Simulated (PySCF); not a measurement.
```xyz
15
charge 0, multiplicity 1
O     3.3289   -0.5378   -1.1233
C     2.5134    0.0717   -0.5579
C     1.5323    0.6395    0.0844
F     1.5333    1.9880    0.2963
C     0.3582   -0.1425    0.6187
C    -0.9268    0.7012    0.7441
C    -1.5287   -0.0523   -0.4475
F    -2.7406   -0.6422   -0.1914
C    -0.3421   -1.0242   -0.4399
H     0.6413   -0.6713    1.5319
H    -1.4707    0.5103    1.6659
H    -0.8063    1.7728    0.6129
H    -1.6568    0.5330   -1.3617
H     0.1831   -1.1316   -1.3858
H    -0.6228   -2.0066   -0.0686
```

Geometry: an image of a reaction path computed with GFN2-xTB, not a minimum.

Work out the structure from the coordinates.

Formula C6H6F2O. SMILES: `O=C=C(F)[C@H]1C[C@H](F)C1`. Independent rings (smallest set): 1 of 4 members. Among its groups: C–F bond. Coordination, clear cases only: 1 C linear; 1 C trigonal planar.

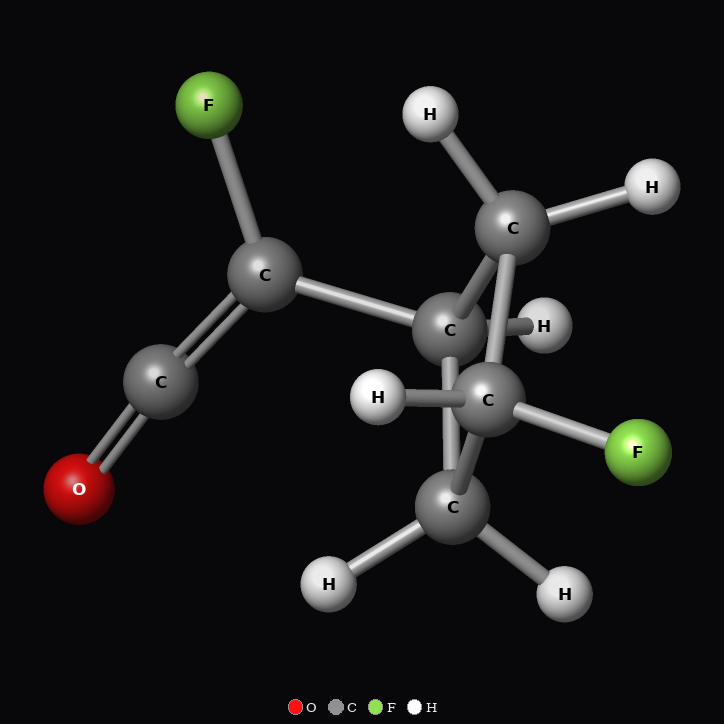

Timing: the PBE0/pcSseg-1 NMR shielding run behind this (15 atoms in its input) needed 23 s (wall time) on one thread of Arm Neoverse V1, with a peak memory of 0.89 GiB. The host was shared with other jobs.
